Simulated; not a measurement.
**Simulated STM of 1T-TiO2 on Ti(0001)**

Wanted: filled- and empty-state images of 1T-TiO2 on Ti(0001).

Calculated with an electronic-structure code; plane-wave DFT, PBE-D3(BJ), built-in PAW, in the first sound run; inputs show where later runs differ.

## Step 1: Starting point

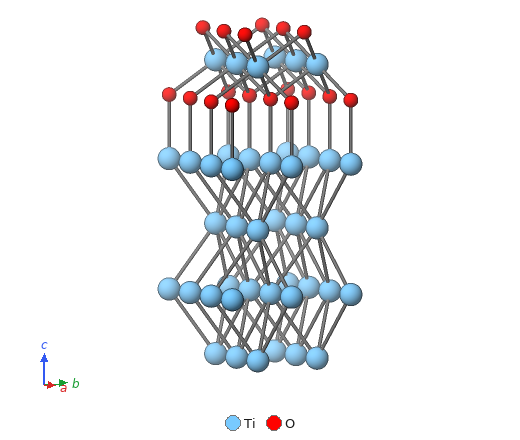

Start, viewed from the side, with the c axis up; titanium blue, oxygen red. 3×2×1 cells are drawn. Bonds to atoms that aren't drawn are left out. Some periodic images of atoms are drawn too.

The cell holds 7 atoms: 5 Ti and 2 O. Cell: a = 2.990 Å, b = 2.990 Å, c = 28.788 Å, α = 90.0°, β = 90.0°, γ = 120.0°. Vacuum lies along c.

Coordinates:

```cif
data_structure
_symmetry_space_group_name_H-M 'P 1'
_symmetry_Int_Tables_number 1
_cell_length_a 2.9900
_cell_length_b 2.9900
_cell_length_c 28.7881
_cell_angle_alpha 90.000
_cell_angle_beta 90.000
_cell_angle_gamma 120.000
_cell_volume 222.89
loop_
_atom_site_label
_atom_site_type_symbol
_atom_site_fract_x
_atom_site_fract_y
_atom_site_fract_z
_atom_site_occupancy
Ti1 Ti 0.33333 0.66667 0.29526 1
Ti2 Ti 0.00000 0.00000 0.37662 1
Ti3 Ti 0.33333 0.66667 0.45799 1
Ti4 Ti 0.00000 0.00000 0.53935 1
O5 O 0.00000 0.00000 0.61925 1
Ti6 Ti 0.33333 0.66667 0.66199 1
O7 O 0.66667 0.33333 0.70474 1
```

## Step 2: Relaxation

The structure is relaxed first, because levels and dipoles at a surface follow the positions of the outer atoms.

Contents of input.yaml:

```yaml
crystal:
  lattice:
    - [2.99, 0.0, 0.0]
    - [-1.495, 2.5894159573, 0.0]
    - [0.0, 0.0, 28.7880921231]
  atoms:
    - { symbol: Ti, position: [0.33333333, 0.66666667, 0.2952609698] }
    - { symbol: Ti, position: [0.0, 0.0, 0.3766244721] }
    - { symbol: Ti, position: [0.33333333, 0.66666667, 0.4579879745] }
    - { symbol: Ti, position: [0.0, 0.0, 0.5393514768] }
    - { symbol: O, position: [0.0, 0.0, 0.6192456216] }
    - { symbol: Ti, position: [0.33333333, 0.66666667, 0.6619923259] }
    - { symbol: O, position: [0.66666666, 0.33333334, 0.7047390302] }
kpoints:
  mp_grid: { grid: [11, 11, 1] }
hamiltonian:
  xc: pbe
  dispersion: d3bj
scf:
  occupations: { method: fermi_dirac, width: 0.1 }
  convergence: { dr2_threshold: 1.0e-08 }
efield:
  axis: 3
  dipole_correction: true
  ramp_position: 0.97
  ramp_width: 0.06
relax:
  f_tol: 0.015
  max_steps: 90
  constraints: [{ sites: [0, 1] }]
output:
  write_potential: true
  write_density: true
  volumetric_format: npy
```

On the command line:

```
$ dft run input.yaml --threads 4 --pin off --max-ram 6144MiB --backend cpu --events-out ev --progress --plain --runs-dir out
```

Numbers of over 12 decimals in the logs are rounded to 6 here.

The program printed:

```text
Engine: dft, aarch64-unknown-linux-gnu
Pseudopotentials: kind: paw
Pseudopotential: Ti, paw, valence charge 12, recommended cutoff 420 eV (normal), Ti.paw
Pseudopotential: O, paw, valence charge 6, recommended cutoff 420 eV (normal), O.paw
Functional definition: PBE
  parameter kappa = 0.804
  parameter beta = 0.066725
  exchange = pbe_x(kappa = kappa, mu = beta*pi^2/3)
  correlation = pbe_c(beta = beta)
Crystal: 7 atoms, lattice volume = 222.888 Å³
Basis set: ecut = 420 eV, 4237 PW (Γ), exchange–correlation on 40×40×400 points (8 copies of the dense FFT grid, shifted against one another)
Bands: 44, of which v1, the nominal top of the filled ones, is band 36 counted from 1 (35 counted from 0)
Symmetry: 6 space group operations
Space group: P3m1 (ITA 156), of the structure as read, at distance tolerance 6.1e-5 Å
k-points: 16 of 121 (time reversal used)
Non-local potential: Ti, projectors of the file, l = 0: 3, l = 1: 2, l = 2: 3, l = 3: 1
Non-local potential: O, projectors of the file, l = 0: 2, l = 1: 2, l = 2: 1
PAW form: soft (Blöchl's): semilocal exchange-correlation on the pseudo side does not see the compensation charge
PAW one-centre angular grid: Ti, 590 points (default); XC on 64 Gauss nodes
PAW one-centre angular grid: O, 110 points (default); XC on 64 Gauss nodes
Initial density: superposition of atomic densities (neutral atoms: chi_scale 0, normalization atom), corrected by the library's trained network
Initial wavefunctions: pseudopotential atomic-orbital guess
Functional: x = pbe(κ = 0.804, μ = 0.219515), c = pbe(β = 0.066725)
SCF iter   1: F=—  HF=-13637.590937 eV  |F-HF|=—  |Δ(HF+E_count)|=         —  Δρ=6.13e-3  dr2=3.65e-1  ethr=1.77e-3  p=-0.141 e·Å  D=-1.15e-1 V/Å  ΔV_dip=3.30 eV  dr2_dipole=6.08e-2  V_vac-E_F(+/−)=7.30/3.99 eV  ⟨swp⟩=9.9  Hψ=3247  notcnv=0
efield: sawtooth ramp at fractional position 0.9700 (set: `efield.ramp_position`, or a place that a band, a saddle search or an elastic batch's reference lends), width 0.0600; the density the first Hamiltonian is built on has a dipole p = -0.141 e·Å; the dipole correction subtracts the counter field D = -1.15e-1 V/Å, which shifts the + side's vacuum level by +3.30 eV against the − side's; the planar-averaged density in the ramp window peaks in size at 6.7e-5 e/Å³
preconditioner: auto → LDOS  [metal: Δε(μ)=0.009 eV  Ē_g=5.294 eV  σ=0.100 eV  W_gap=0.02  n_scr=20 (ndim 8)  ℏωp=14.1 eV  f_vac=0.481  D(μ)=9.40/eV (n_scr^D=102)  β→1.0]
SCF iter   2: F=—  HF=-13637.585327 eV  |F-HF|=—  |Δ(HF+E_count)|=   5.61e-3  Δρ=4.04e-3  dr2=3.78e-2  ethr=5.07e-4  p=-0.125 e·Å  D=-1.02e-1 V/Å  ΔV_dip=2.93 eV  dr2_dipole=2.36e-4  V_vac-E_F(+/−)=7.23/4.30 eV  ⟨swp⟩=2.0  Hψ=1170  notcnv=0
SCF iter   3: F=—  HF=-13637.582439 eV  |F-HF|=—  |Δ(HF+E_count)|=   2.89e-3  Δρ=2.25e-3  dr2=1.50e-2  ethr=5.25e-5  p=-0.125 e·Å  D=-1.02e-1 V/Å  ΔV_dip=2.93 eV  dr2_dipole=2.08e-3  V_vac-E_F(+/−)=7.22/4.30 eV  ⟨swp⟩=2.9  Hψ=1083  notcnv=0
SCF iter   4: F=—  HF=-13637.580950 eV  |F-HF|=—  |Δ(HF+E_count)|=   1.49e-3  Δρ=6.82e-4  dr2=2.68e-3  ethr=2.08e-5  p=-0.124 e·Å  D=-1.01e-1 V/Å  ΔV_dip=2.91 eV  dr2_dipole=6.06e-4  V_vac-E_F(+/−)=7.23/4.32 eV  ⟨swp⟩=2.1  Hψ=871  notcnv=0
SCF iter   5: F=—  HF=-13637.580791 eV  |F-HF|=—  |Δ(HF+E_count)|=   1.59e-4  Δρ=1.99e-4  dr2=1.19e-4  ethr=3.72e-6  p=-0.124 e·Å  D=-1.00e-1 V/Å  ΔV_dip=2.89 eV  dr2_dipole=1.30e-5  V_vac-E_F(+/−)=7.23/4.34 eV  ⟨swp⟩=2.2  Hψ=941  notcnv=0
SCF iter   6: F=—  HF=-13637.580795 eV  |F-HF|=—  |Δ(HF+E_count)|=   4.49e-6  Δρ=4.76e-5  dr2=1.12e-5  ethr=1.66e-7  p=-0.123 e·Å  D=-1.00e-1 V/Å  ΔV_dip=2.88 eV  dr2_dipole=1.63e-7  V_vac-E_F(+/−)=7.23/4.34 eV  ⟨swp⟩=2.5  Hψ=1079  notcnv=0
SCF iter   7: F=—  HF=-13637.580864 eV  |F-HF|=—  |Δ(HF+E_count)|=   6.88e-5  Δρ=1.79e-5  dr2=1.79e-6  ethr=1.55e-8  p=-0.123 e·Å  D=-1.00e-1 V/Å  ΔV_dip=2.88 eV  dr2_dipole=7.86e-8  V_vac-E_F(+/−)=7.23/4.35 eV  ⟨swp⟩=2.4  Hψ=1250  notcnv=0
SCF iter   8: F=—  HF=-13637.580826 eV  |F-HF|=—  |Δ(HF+E_count)|=   3.76e-5  Δρ=6.63e-6  dr2=1.75e-7  ethr=2.49e-9  p=-0.123 e·Å  D=-9.99e-2 V/Å  ΔV_dip=2.88 eV  dr2_dipole=2.58e-9  V_vac-E_F(+/−)=7.23/4.35 eV  ⟨swp⟩=2.4  Hψ=1034  notcnv=0
SCF iter   9: F=—  HF=-13637.580826 eV  |F-HF|=—  |Δ(HF+E_count)|=   3.72e-8  Δρ=2.42e-6  dr2=1.97e-8  ethr=2.43e-10  p=-0.123 e·Å  D=-9.99e-2 V/Å  ΔV_dip=2.88 eV  dr2_dipole=8.60e-10  V_vac-E_F(+/−)=7.23/4.35 eV  ⟨swp⟩=3.2  Hψ=1559  notcnv=0
SCF iter  10: F=-13637.580826 eV  HF=-13637.580826 eV  |F-HF|=4.93e-9  |Δ(HF+E_count)|=   2.42e-8  Δρ=7.40e-7  dr2=1.62e-9  ethr=1.39e-11  p=-0.123 e·Å  D=-9.99e-2 V/Å  ΔV_dip=2.88 eV  dr2_dipole=1.63e-10  V_vac-E_F(+/−)=7.23/4.35 eV  ⟨swp⟩=10.8  Hψ=4996  notcnv=0
SCF 1 converged in 10 iterations: F = -13637.580826 eV  dr2 = 1.62e-9
  greatest PAW one-centre occupation: 0.999 electrons in one spin orbital (limit 2), on the Ti atom at site 5 (counted from 0), in its partial waves of l = 0
relax step   1: F+E_penalty+E_count = -13637.58082648 eV  Δ(F+E_penalty+E_count) = +0.000e0 eV  max|allowed force component| = 4.154e0 eV/Å  Δτ_max = 0.0000 Å  (10 SCF iters, accepted)
Initial density: handed on by an earlier stage of this run
Initial wavefunctions: those handed on with the density
iter 1 solved again at ethr=1.98e-3 eV; its pass at ethr=3.10e-3 eV (dr2=1.42e0 eV) is discarded
SCF iter   1: F=—  HF=-13638.353159 eV  |F-HF|=—  |Δ(HF+E_count)|=         —  Δρ=1.25e-2  dr2=1.27e0  ethr=1.98e-3  p=-0.123 e·Å  D=-9.99e-2 V/Å  ΔV_dip=2.88 eV  dr2_dipole=4.40e-1  V_vac-E_F(+/−)=7.19/4.31 eV  ⟨swp⟩=1.0  Hψ=2393  notcnv=0
efield: sawtooth ramp at fractional position 0.9700 (set: `efield.ramp_position`, or a place that a band, a saddle search or an elastic batch's reference lends), width 0.0600; the density the first Hamiltonian is built on has a dipole p = -0.123 e·Å; the dipole correction subtracts the counter field D = -9.99e-2 V/Å, which shifts the + side's vacuum level by +2.88 eV against the − side's; the planar-averaged density in the ramp window peaks in size at 4.9e-6 e/Å³
preconditioner: auto → LDOS  [metal: Δε(μ)=0.014 eV  Ē_g=5.465 eV  σ=0.100 eV  W_gap=0.04  n_scr=20 (ndim 8)  ℏωp=14.0 eV  f_vac=0.487  D(μ)=9.92/eV (n_scr^D=104)  β→1.0]
SCF iter   2: F=—  HF=-13638.277011 eV  |F-HF|=—  |Δ(HF+E_count)|=   7.61e-2  Δρ=8.39e-3  dr2=1.91e-1  ethr=1.77e-3  p=-0.066 e·Å  D=-5.36e-2 V/Å  ΔV_dip=1.54 eV  dr2_dipole=3.18e-4  V_vac-E_F(+/−)=5.90/4.36 eV  ⟨swp⟩=2.1  Hψ=1017  notcnv=0
[...]
SCF iter  10: F=-13638.545452 eV  HF=-13638.545452 eV  |F-HF|=3.20e-9  |Δ(HF+E_count)|=   3.26e-9  Δρ=6.36e-7  dr2=5.83e-9  ethr=1.39e-11  p=-0.047 e·Å  D=-3.79e-2 V/Å  ΔV_dip=1.09 eV  dr2_dipole=1.85e-9  V_vac-E_F(+/−)=5.43/4.34 eV  ⟨swp⟩=10.4  Hψ=4933  notcnv=0
SCF 3 converged in 10 iterations: F = -13638.545452 eV  dr2 = 5.83e-9
relax step   3: F+E_penalty+E_count = -13638.54545173 eV  Δ(F+E_penalty+E_count) = -2.930e-1 eV  max|allowed force component| = 6.288e-1 eV/Å  Δτ_max = 0.1945 Å  (10 SCF iters, accepted)
[...]
relax step   4: F+E_penalty+E_count = -13638.67710408 eV  Δ(F+E_penalty+E_count) = -1.317e-1 eV  max|allowed force component| = 2.704e-1 eV/Å  Δτ_max = 0.1947 Å  (10 SCF iters, accepted)
[...]
relax step   5: F+E_penalty+E_count = -13638.75364771 eV  Δ(F+E_penalty+E_count) = -7.654e-2 eV  max|allowed force component| = 9.197e-2 eV/Å  Δτ_max = 0.2000 Å  (11 SCF iters, accepted)
[...]
relax step   6: F+E_penalty+E_count = -13638.77488885 eV  Δ(F+E_penalty+E_count) = -2.124e-2 eV  max|allowed force component| = 3.750e-2 eV/Å  Δτ_max = 0.1952 Å  (10 SCF iters, accepted)
SCF iter   1: F=—  HF=-13638.778587 eV  |F-HF|=—  |Δ(HF+E_count)|=         —  Δρ=2.50e-3  dr2=1.04e-1  ethr=1.09e-3  p=-0.038 e·Å  D=-3.08e-2 V/Å  ΔV_dip=0.89 eV  dr2_dipole=1.09e-2  V_vac-E_F(+/−)=5.24/4.35 eV  ⟨swp⟩=2.6  Hψ=1249  notcnv=0
efield: sawtooth ramp at fractional position 0.9700 (set: `efield.ramp_position`, or a place that a band, a saddle search or an elastic batch's reference lends), width 0.0600; the density the first Hamiltonian is built on has a dipole p = -0.038 e·Å; the dipole correction subtracts the counter field D = -3.08e-2 V/Å, which shifts the + side's vacuum level by +0.89 eV against the − side's; the planar-averaged density in the ramp window peaks in size at 5.4e-6 e/Å³
preconditioner: auto → LDOS  [metal: Δε(μ)=0.005 eV  Ē_g=5.096 eV  σ=0.100 eV  W_gap=0.01  n_scr=20 (ndim 8)  ℏωp=13.6 eV  f_vac=0.513  D(μ)=10.71/eV (n_scr^D=116)  β→1.0]
SCF iter   2: F=—  HF=-13638.776241 eV  |F-HF|=—  |Δ(HF+E_count)|=   2.35e-3  Δρ=8.29e-4  dr2=5.75e-3  ethr=1.44e-4  p=-0.037 e·Å  D=-3.03e-2 V/Å  ΔV_dip=0.87 eV  dr2_dipole=2.61e-3  V_vac-E_F(+/−)=5.23/4.36 eV  ⟨swp⟩=1.1  Hψ=833  notcnv=0
SCF iter   3: F=—  HF=-13638.776086 eV  |F-HF|=—  |Δ(HF+E_count)|=   1.54e-4  Δρ=4.87e-4  dr2=4.98e-4  ethr=7.98e-6  p=-0.037 e·Å  D=-3.04e-2 V/Å  ΔV_dip=0.87 eV  dr2_dipole=1.08e-5  V_vac-E_F(+/−)=5.23/4.35 eV  ⟨swp⟩=2.0  Hψ=1217  notcnv=0
SCF iter   4: F=—  HF=-13638.775976 eV  |F-HF|=—  |Δ(HF+E_count)|=   1.10e-4  Δρ=1.17e-4  dr2=5.77e-5  ethr=6.92e-7  p=-0.038 e·Å  D=-3.05e-2 V/Å  ΔV_dip=0.88 eV  dr2_dipole=2.25e-9  V_vac-E_F(+/−)=5.23/4.35 eV  ⟨swp⟩=2.0  Hψ=1285  notcnv=0
SCF iter   5: F=—  HF=-13638.775810 eV  |F-HF|=—  |Δ(HF+E_count)|=   1.66e-4  Δρ=6.02e-5  dr2=1.89e-5  ethr=8.01e-8  p=-0.038 e·Å  D=-3.06e-2 V/Å  ΔV_dip=0.88 eV  dr2_dipole=8.37e-7  V_vac-E_F(+/−)=5.24/4.35 eV  ⟨swp⟩=2.2  Hψ=1199  notcnv=0
SCF iter   6: F=—  HF=-13638.775815 eV  |F-HF|=—  |Δ(HF+E_count)|=   4.80e-6  Δρ=2.48e-5  dr2=3.29e-6  ethr=2.63e-8  p=-0.038 e·Å  D=-3.07e-2 V/Å  ΔV_dip=0.88 eV  dr2_dipole=4.95e-7  V_vac-E_F(+/−)=5.24/4.35 eV  ⟨swp⟩=2.4  Hψ=969  notcnv=0
SCF iter   7: F=—  HF=-13638.775771 eV  |F-HF|=—  |Δ(HF+E_count)|=   4.35e-5  Δρ=5.78e-6  dr2=1.43e-7  ethr=4.57e-9  p=-0.038 e·Å  D=-3.07e-2 V/Å  ΔV_dip=0.88 eV  dr2_dipole=3.16e-8  V_vac-E_F(+/−)=5.24/4.35 eV  ⟨swp⟩=2.2  Hψ=1030  notcnv=0
SCF iter   8: F=-13638.775772 eV  HF=-13638.775772 eV  |F-HF|=2.61e-8  |Δ(HF+E_count)|=   1.40e-7  Δρ=1.40e-6  dr2=8.78e-9  ethr=1.39e-11  p=-0.038 e·Å  D=-3.07e-2 V/Å  ΔV_dip=0.88 eV  dr2_dipole=2.46e-9  V_vac-E_F(+/−)=5.24/4.35 eV  ⟨swp⟩=9.3  Hψ=5777  notcnv=0
SCF 7 converged in 8 iterations: F = -13638.775772 eV  dr2 = 8.78e-9
relax step   7: F+E_penalty+E_count = -13638.77577161 eV  Δ(F+E_penalty+E_count) = -8.828e-4 eV  max|allowed force component| = 8.784e-3 eV/Å  Δτ_max = 0.0245 Å  (8 SCF iters, accepted)
NSCF: frozen V_eff on 16 k-points
the band table was solved once a step of the walk had ended and its energy, with any forces and stress, was formed, with the checks that follow a solve (3423 applications of the Hamiltonian). They found nothing against the state; the energy, forces and stress were not computed again (output.eigenvalues in the input reference)
WARN: The output density's exchange-correlation potential varies sharply where the density is thin. Do not read a vacuum level from v_tot or v_xc, or from such a field of the output density. On a cell that repeats whose density bears no net charge and no dipole along the vacuum's axis use v_es (v_loc + v_h of the components); under efield.dipole_correction with no amplitude use v_es + v_field, which holds any externa [...]
SCF converged after 8 iterations
Free energy (F): -13638.775772 eV
Harris-Foulkes:  -13638.775772 eV  (|F-HF|=2.61e-8)
Internal energy: -13638.437846 eV  (E = F + TS)
E sigma→0 (E₀):  -13638.606809 eV
Entropy (-TS):   -0.337926 eV (-48.275 meV/atom)
Fermi energy:    3.275768 eV
Dipole field:    D = -0.030656 V/Å  (p = -0.037761 e·Å, saw-weighted, corrected)
Work function:   Φ+ = 5.2382 eV   Φ− = 4.3557 eV
Levels:          The Fermi level and band energies are counted from a zero that moves with the ramp; work functions are not
--- Per-component energies (eV) ---
  E_band       = -1510.906736
  E_kinetic    = 1711.373425
  E_local      = -94140.774246  (includes V_loc(G=0)·N_el)
  E_nonlocal   = 134.631439
  E_hartree    = 46252.626718
  E_xc         = -634.202040
  E_vxc        = -797.053208  (∫ρ·V_xc dr)
  E_paw        = -5552.853417  (= ΣΔE_a)
  E_vpaw       = -923.652905  (= ΣTr[D̂ρ^β])
  E_aug_tail   = 0.005550  (compensation charges beyond the density's cutoff)
  E_efield     = 0.000579  (sawtooth field / dipole correction)
  E_vefield    = -0.702644  (∫n·V_field dr)
  E_ewald      = 38593.358590
  E_disp       = -2.604444  (pairwise vdW)
  E_smearing   = -0.337926  (= −TS)
  E_closure    = -0.000000  (closes the sum)
  Σ components = -13638.775772   (vs F -13638.775772, Δ=0.00e0)
--- Forces (eV/Å), atoms counted from 1 ---
  atom   1  Ti     0.00000000     0.00000000     0.71724657
  atom   2  Ti     0.00000000    -0.00000000    -0.73097617
  atom   3  Ti     0.00000000     0.00000000     0.00595028
  atom   4  Ti     0.00000000    -0.00000000     0.00069448
  atom   5  O      0.00000000     0.00000000    -0.00204409
  atom   6  Ti     0.00000000    -0.00000000     0.00878388
  atom   7  O      0.00000000    -0.00000000     0.00028203
  max |Σ_I F_I| component: 6.30e-5 eV/Å
--- Band table (eV; the first three rows and the last of 16) ---
  k-point 0: bands = [... 32 lower, 3.2396, 3.4254, 3.4254, 3.5895, 3.7829, 3.7829, 3.9170, 3.9170, ... 4 higher]
  k-point 1: bands = [... 32 lower, 3.1785, 3.3612, 3.4642, 3.5509, 3.5545, 3.7208, 3.7862, 3.8958, ... 4 higher]
  k-point 2: bands = [... 32 lower, 2.8485, 2.9665, 3.1437, 3.3339, 3.4312, 3.5801, 3.8365, 3.8561, ... 4 higher]
  k-point 15: bands = [... 32 lower, 2.0758, 2.5890, 2.7240, 3.1557, 3.1997, 3.4516, 3.5245, 3.6359, ... 4 higher]
--- Relaxed structure (7 steps of the walk, 7 accepted, 0 SCFs on fresh bases) ---
  F+E_penalty+E_count = -13638.77577161 eV   max|allowed force component| = 8.784e-3 eV/Å
  atoms:
    - { symbol: Ti, position: [0.333333, 0.666667, 0.2952609698] }
    - { symbol: Ti, position: [-3.1720658023686045e-17, 2.03918516752818e-17, 0.3766244721] }
    - { symbol: Ti, position: [0.333333, 0.666667, 0.454367] }
    - { symbol: Ti, position: [-3.6826652711045114e-17, 2.0391851675281795e-17, 0.532186] }
    - { symbol: O, position: [-4.583636502099885e-17, 2.039185167528179e-17, 0.599438] }
    - { symbol: Ti, position: [0.333333, 0.666667, 0.639546] }
    - { symbol: O, position: [0.666667, 0.333333, 0.671679] }
```

The job ended after 31 s (4 threads of Arm Neoverse V1, shared host; peak memory 0.6 GiB).

This run has no spin polarisation, although Ti can carry a moment.

The steps of the relaxation:

```tsv
step	energy less that of the first step (eV)	largest force component (eV/Å)
1	0.0000	4.1542
2	-0.6716	1.8646
3	-0.9646	0.6288
4	-1.0963	0.2704
5	-1.1728	0.0920
6	-1.1941	0.0375
7	-1.1949	0.0088
```

The run keeps the 6 symmetry operations that it works with, so distortions that break them were not tested.

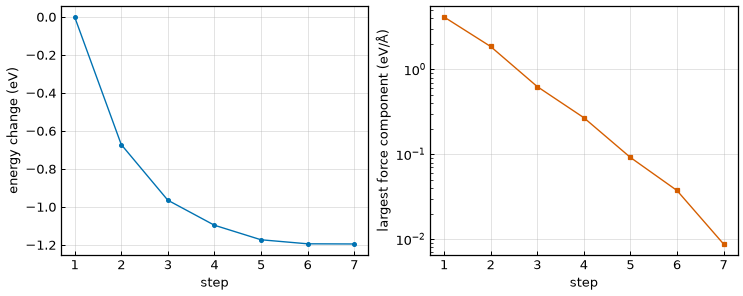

Energy and largest force along the relaxation.

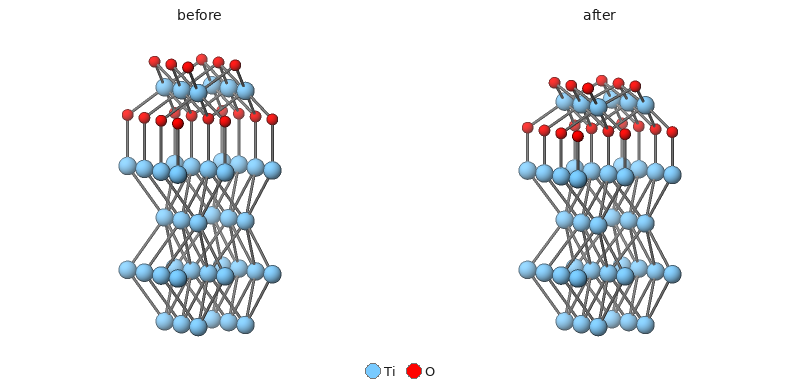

Before and after, at one scale. Bonds to atoms that aren't drawn are left out.

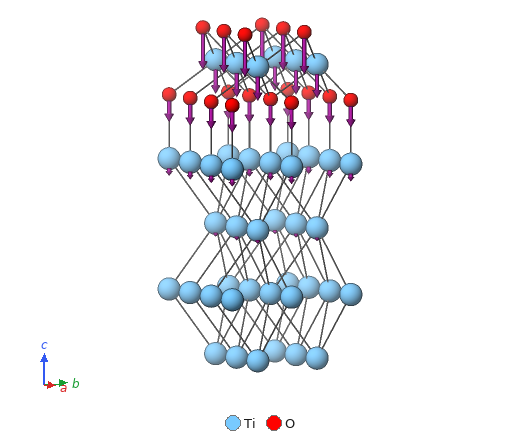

Displacements in the relaxation, exaggerated; the longest in the cell stands for 0.95 Å. Bonds to atoms that aren't drawn are left out. 3×2×1 cells are drawn. Some periodic images of atoms are drawn too.

The atoms that moved most (Å):

```tsv
atom	dx	dy	dz	length
O7	0.000	0.000	-0.952	0.952
Ti6	0.000	0.000	-0.646	0.646
O5	0.000	0.000	-0.570	0.570
Ti4	0.000	0.000	-0.206	0.206
Ti3	0.000	0.000	-0.104	0.104
```

Numbers from this step:

- energy at zero smearing: -13638.6068 eV
- work function, upper face: 5.238 eV
- work function, lower face: 4.356 eV
- dipole along the normal: -0.03776 e·Å
- step between the vacuum levels: 0.8825 eV

The relaxation took 7 steps and lowered the energy by 1.2 eV; the largest force on the free atoms ends at 0.0088 eV/Å.

The work function of the upper face is 5.24 eV.

[end of part 1 of 3]

[Logs are printed without paths, hosts, clocks, repeated set-up lines and the standing remarks that a program may print on its own settings, such as how far it seeks lower states.]

[Hosts, paths, dates, database ids (printed as entryN), source tags and the programs' standing remarks are cut or masked in the printed files.]
